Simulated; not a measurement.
## Quasiparticle gap of MoS2/MoS2/MoS2 (multilayer of trigonal-prismatic sheets)

How far does one-shot GW move the PBE gap of MoS2/MoS2/MoS2 (multilayer of trigonal-prismatic sheets)?

Main program and level: unnamed code; PBE, then G0W0 on it, plane waves, PAW.

## 1. Starting point

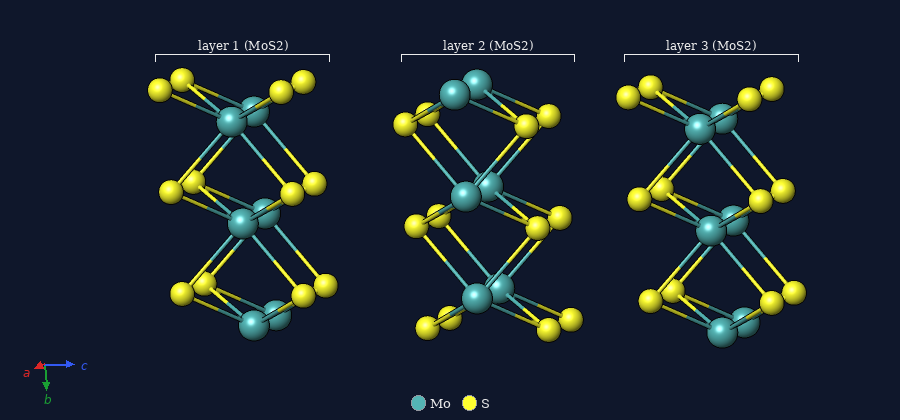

The starting structure, seen from the side, with the c axis across the page (molybdenum teal, sulfur yellow). 2×3×1 cells are drawn.

The cell holds 9 atoms: 3 Mo and 6 S. Cell: a = 3.151 Å, b = 3.151 Å, c = 53.700 Å, α = 90.0°, β = 90.0°, γ = 120.0°. Regions: layer 1 (MoS2), 3 atoms (1 Mo and 2 S); layer 2 (MoS2), 3 atoms (1 Mo and 2 S); layer 3 (MoS2), 3 atoms (1 Mo and 2 S). Vacuum lies along c.

The structure was relaxed with PBE-D3(BJ). The runs that relaxed it are not among those shown. The default PAW set here is soft_2. Its files were made with PBE. The Coulomb interaction is cut off across the vacuum.

## 2. The PBE band structure

Levels along a band path and on the mesh show where this functional puts the band edges.

This step: DFT, PBE, plane waves, PAW.

Contents of input.yaml:

```yaml
crystal:
  lattice:
    - [3.1509200992, 0.0, 0.0]
    - [-1.5754600496, 2.7287768512, 0.0]
    - [0.0, 0.0, 53.7]
  atoms:
    - { symbol: Mo, position: [0.3333333333, 0.6666666667, 0.3872916355] }
    - { symbol: S, position: [0.6666666667, 0.3333333333, 0.4164551226] }
    - { symbol: S, position: [0.6666666667, 0.3333333333, 0.3580969431] }
    - { symbol: Mo, position: [0.6666666667, 0.3333333333, 0.5] }
    - { symbol: S, position: [0.3333333333, 0.6666666667, 0.5291484204] }
    - { symbol: S, position: [0.3333333333, 0.6666666667, 0.4708515796] }
    - { symbol: Mo, position: [0.3333333333, 0.6666666667, 0.6127083645] }
    - { symbol: S, position: [0.6666666667, 0.3333333333, 0.6419030569] }
    - { symbol: S, position: [0.6666666667, 0.3333333333, 0.5835448774] }
  periodic: [true, true, false]
kpoints:
  mp_grid: { grid: [9, 9, 1] }
  band_path:
    path:
      - [0, 0, 0]
      - [0.5, 0, 0]
      - [0.3333333333333, 0.3333333333333, 0]
      - [0, 0, 0]
    npoints: 10
hamiltonian:
  xc: pbe
scf:
  occupations: { method: fermi_dirac, width: 0.02 }
  n_extra_bands: 7
output:
  eigenvalues: true
  write_density: true
  write_potential: true
  elf: true
  volumetric_format: npy
```

Run with:

```sh
dft run input.yaml --threads 3 --pin off --max-ram 92160MiB --backend cuda --events-out ev --progress --plain --runs-dir out --devices 1 --max-vram 13GiB  # rebuilt from the run's record
```

Numbers of over 12 decimals in the logs are rounded to 6 here.

The log of the run:

```text
scf.n_extra_bands = 7 over 39 filled bands (N_el = 78.0): the run solves 46 bands
GPUs: using 1 of 1 available (devices: 1).
Engine: dft, x86_64-unknown-linux-gnu
Pseudopotentials: kind: paw
Pseudopotential: Mo, paw, valence charge 14, recommended cutoff 420 eV (normal), Mo.paw
Pseudopotential: S, paw, valence charge 6, recommended cutoff 420 eV (normal), S.paw
Functional definition: PBE
  parameter kappa = 0.804
  parameter beta = 0.066725
  exchange = pbe_x(kappa = kappa, mu = beta*pi^2/3)
  correlation = pbe_c(beta = beta)
device memory: the entry about to start is reckoned to put 6.0 GiB on a device that reports 29.3 GiB free (of which the cap on the GPU budget leaves the run 13.0 GiB)
GPU FFT provider: cuFFT
GPU libraries: cuBLAS 13.8.2, cuFFT 12.4.0, cuSOLVER 12.3.4
Crystal: 9 atoms, lattice volume = 461.721 Å³
Basis set: ecut = 420 eV, 8939 PW (Γ)
Bands: 46, of which v1, the nominal top of the filled ones, is band 39 counted from 1 (38 counted from 0)
Symmetry: 12 space group operations
Space group: P-6m2 (ITA 187), of the structure as read, at distance tolerance 7.7e-5 Å
k-points: 12 of 81 (time reversal used)
Non-local potential: Mo, projectors of the file, l = 0: 3, l = 1: 2, l = 2: 2, l = 3: 1
Non-local potential: S, projectors of the file, l = 0: 2, l = 1: 2, l = 2: 2
PAW form: soft (Blöchl's): semilocal exchange-correlation on the pseudo side does not see the compensation charge
PAW one-centre angular grid: Mo, 590 points (default); XC on 64 Gauss nodes
PAW one-centre angular grid: S, 110 points (default); XC on 64 Gauss nodes
Initial density: superposition of atomic densities (neutral atoms: chi_scale 0, normalization atom), corrected by the library's trained network
Initial wavefunctions: pseudopotential atomic-orbital guess
GPU buffer pool allocated for 207360 grid points (all kernels)
GPU transforms: local potential and band sums: pruned to the plane-wave sphere, on 24×24×360
Functional: x = pbe(κ = 0.804, μ = 0.219515), c = pbe(β = 0.066725)
SCF iter   1: F=—  HF=-20288.267173 eV  |F-HF|=—  |Δ(HF+E_count)|=         —  Δρ=3.42e-3  dr2=1.12e-1  ethr=1.77e-3  ⟨swp⟩=11.8  Hψ=3563  notcnv=0
preconditioner: auto → Resta (q_TF=auto, 2.029 Å⁻¹)  ε∞=3.8  [insulator: Δε(μ)=1.031 eV  Ē_g=7.606 eV  σ=0.020 eV  W_gap=1.00  n_scr=34 (ndim 8)  ℏωp=12.7 eV  f_vac=0.650  D(μ)=0.00/eV (n_scr^D=0)  ε∞_Penn≈3.8  vacuum switching on, ρ_ref=4.2e-3 e/Å³]
SCF iter   2: F=—  HF=-20288.282069 eV  |F-HF|=—  |Δ(HF+E_count)|=   1.49e-2  Δρ=2.29e-3  dr2=7.39e-2  ethr=1.43e-4  ⟨swp⟩=4.4  Hψ=1376  notcnv=0  defer=15
SCF iter   3: F=—  HF=-20288.278445 eV  |F-HF|=—  |Δ(HF+E_count)|=   3.62e-3  Δρ=1.49e-3  dr2=3.10e-3  ethr=9.47e-5  ⟨swp⟩=3.9  Hψ=1092  notcnv=0  defer=13
SCF iter   4: F=—  HF=-20288.283658 eV  |F-HF|=—  |Δ(HF+E_count)|=   5.21e-3  Δρ=1.77e-4  dr2=3.40e-4  ethr=3.98e-6  ⟨swp⟩=3.8  Hψ=1512  notcnv=0  defer=13
SCF iter   5: F=—  HF=-20288.283637 eV  |F-HF|=—  |Δ(HF+E_count)|=   2.08e-5  Δρ=6.80e-5  dr2=2.72e-5  ethr=4.35e-7  ⟨swp⟩=3.2  Hψ=1110  notcnv=0  defer=13
SCF iter   6: F=—  HF=-20288.283806 eV  |F-HF|=—  |Δ(HF+E_count)|=   1.69e-4  Δρ=5.43e-5  dr2=3.70e-5  ethr=3.48e-8  ⟨swp⟩=4.1  Hψ=1480  notcnv=0  defer=13
SCF iter   7: F=—  HF=-20288.283803 eV  |F-HF|=—  |Δ(HF+E_count)|=   3.31e-6  Δρ=8.78e-6  dr2=7.86e-7  ethr=3.48e-8  ⟨swp⟩=2.2  Hψ=779  notcnv=0  defer=13
SCF iter   8: F=—  HF=-20288.283803 eV  |F-HF|=—  |Δ(HF+E_count)|=   8.10e-8  Δρ=5.50e-6  dr2=3.54e-7  ethr=1.01e-9  ⟨swp⟩=3.4  Hψ=1365  notcnv=0  defer=13
SCF iter   9: F=—  HF=-20288.283803 eV  |F-HF|=—  |Δ(HF+E_count)|=   1.34e-8  Δρ=4.63e-6  dr2=2.46e-7  ethr=4.53e-10  ⟨swp⟩=2.9  Hψ=1062  notcnv=0  defer=13
SCF iter  10: F=-20288.283803 eV  HF=-20288.283803 eV  |F-HF|=1.52e-9  |Δ(HF+E_count)|=   3.39e-8  Δρ=8.98e-7  dr2=4.81e-9  ethr=1.28e-10  ⟨swp⟩=9.9  Hψ=2122  notcnv=0
SCF 1 converged in 10 iterations: F = -20288.283803 eV  dr2 = 4.81e-9
  greatest PAW one-centre occupation: 0.998 electrons in one spin orbital (limit 2), on the Mo atom at site 3 (counted from 0), in its partial waves of l = 0
device memory: the entry about to start is reckoned to put 4.2 GiB on a device that reports 29.2 GiB free (of which the cap on the GPU budget leaves the run 13.0 GiB)
NSCF: frozen V_eff on 31 k-points
WARN: The output density's exchange-correlation potential varies sharply where the density is thin. Do not read a vacuum level from v_tot or v_xc, or from such a field of the output density. On a cell that repeats whose density bears no net charge and no dipole along the vacuum's axis use v_es (v_loc + v_h of the components); under efield.dipole_correction with no amplitude use v_es + v_field, which holds any externa [...]
SCF converged after 10 iterations
Free energy (F): -20288.283803 eV
Harris-Foulkes:  -20288.283803 eV  (|F-HF|=1.52e-9)
Internal energy: -20288.283803 eV  (E = F + TS)
E sigma→0 (E₀):  -20288.283803 eV
Fermi energy:    -4.785039 eV
--- Per-component energies (eV) ---
  E_band       = -1729.167733
  E_kinetic    = 1970.670388
  E_local      = -489868.818494  (includes V_loc(G=0)·N_el)
  E_nonlocal   = 597.685929
  E_hartree    = 243623.992590
  E_xc         = -1136.583065
  E_vxc        = -1216.469230  (∫ρ·V_xc dr)
  E_paw        = -13204.739019  (= ΣΔE_a)
  E_vpaw       = -460.209952  (= ΣTr[D̂ρ^β])
  E_aug_tail   = 0.000121  (compensation charges beyond the density's cutoff)
  E_ewald      = 237729.507747
  E_smearing   = -0.000000  (= −TS)
  E_closure    = 0.000000  (closes the sum)
  Σ components = -20288.283803   (vs F -20288.283803, Δ=0.00e0)
--- Band table (eV; the first three rows and the last of 12) ---
  k-point 0: bands = [... 35 lower, -6.9552, -6.2681, -5.6311, -5.3007, -3.1159, -3.1159, -3.0956, -3.0956, ... 3 higher]
  k-point 1: bands = [... 35 lower, -6.6520, -6.2856, -5.8202, -5.6418, -3.3191, -3.2972, -3.2834, -3.2782, ... 3 higher]
  k-point 2: bands = [... 35 lower, -6.8764, -6.5850, -6.4900, -6.4851, -3.9278, -3.7032, -3.5432, -3.4415, ... 3 higher]
  k-point 11: bands = [... 35 lower, -8.0082, -6.0103, -5.9352, -5.8675, -4.1471, -4.1365, -4.1355, -3.3425, ... 3 higher]
```

Wall time 11 s (1 × NVIDIA H100 80GB HBM3 (shared by 6 runs) with 3 threads of AMD EPYC 7R13 (Zen 3), shared host); peak memory 1.1 GiB.

In the SCF lines HF is the Harris–Foulkes energy and dr2 the Hartree energy of the density residual, in eV; the loop may stop once dr2 is under the threshold and the program's other checks hold. Hψ counts applications of the Hamiltonian.

This step gave:

```yaml
filled_bands: 39
gap: 1.005 eV
valence_top_at: Γ
conduction_bottom_at: k = (0.167, 0.167, 0.000)
least_direct_gap: 1.720 eV
cell_height: 53.7 Å
thickness_between_outer_atoms: 15.24 Å
ionisation_potential_top_face: 5.301 eV
electron_affinity_top_face: 4.296 eV
```

Over mesh and path the gap is 1.005 eV, from k = Γ to k = (0.167, 0.167, 0.000). The least direct gap found is 1.720 eV, at k = (0.333, 0.333, 0.000). On the 9×9×1 mesh alone the same run gives 1.081 eV, so that mesh misses an edge of PBE: 1.081 − 1.005 = +0.076 eV. The program's warnings for this run: xc potential rough in thin density.

Electronic bands along the path, in eV, zero at the top of the highest nominally filled band:

```csv
point,band 36,band 37,band 38,band 39,band 40,band 41,band 42,band 43
Γ,-1.65,-0.97,-0.33,0.00,2.18,2.18,2.21,2.21
M,-1.46,-1.35,-1.28,-1.25,1.71,1.73,1.75,2.13
K,-2.71,-0.71,-0.63,-0.57,1.15,1.16,1.17,1.96
Γ,-1.65,-0.97,-0.33,0.00,2.18,2.18,2.21,2.21
```

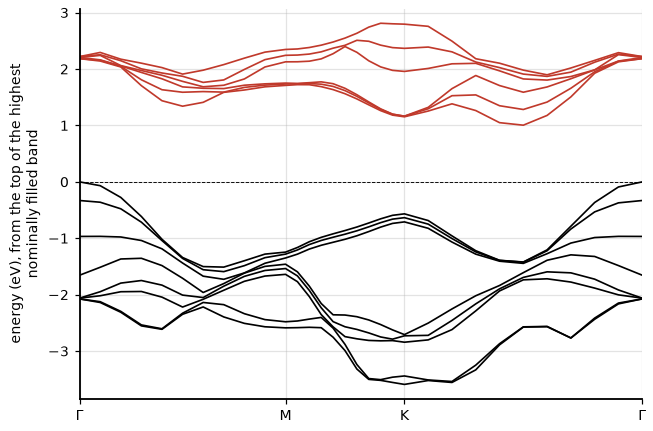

Electronic bands along the path; lines of filled and empty bands in two colours.

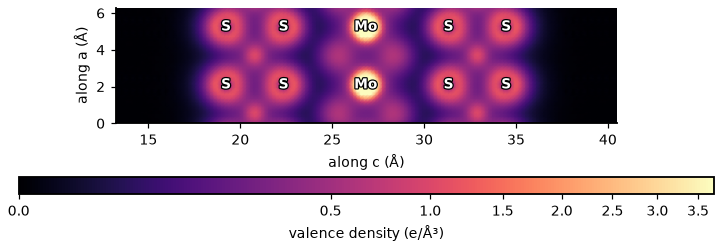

Valence density in the ca plane at fractional y = 0.333, with atoms of S and Mo within 0.2 Å of it. It is the smooth field of the valence electrons, not physical close to the nuclei. The colour scale is stretched toward low values. The far vacuum is left out of the map.

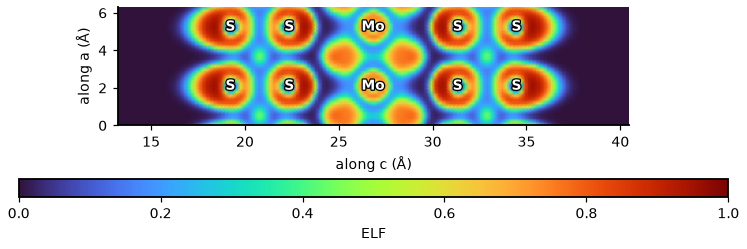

ELF in the ca plane at fractional y = 0.333, with atoms of S and Mo within 0.2 Å of it. It is the smooth field of the valence electrons, not physical close to the nuclei. The far vacuum is left out of the map.

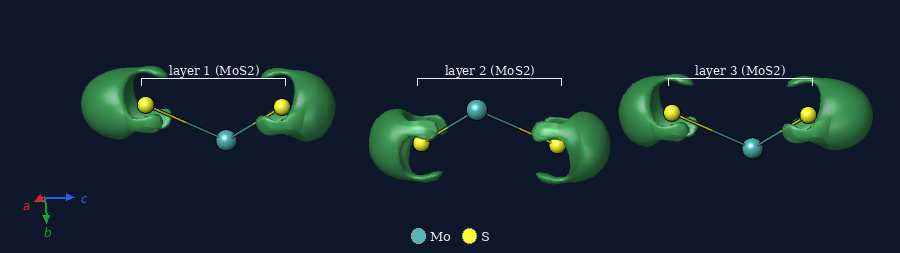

Surface of ELF = 0.85.

(Part 1 of 2 ends here.)

[Paths, hosts, dates, memory and timing lines, banners, echoed tables and standing remarks are left out of the program output.]

[Logs are printed without paths, hosts, clocks, repeated set-up lines and the standing remarks that a program may print on its own settings, such as how far it seeks lower states.]

[Runs of the session that timed out or met a known fault of the program may be left out.]

[Cells called generated may have been cut or substituted from an entry of the Crystallography Open Database or the Materials Project.]

[Hosts, paths, dates, database ids (printed as entryN), source tags and the programs' standing remarks are cut or masked in the printed files.]
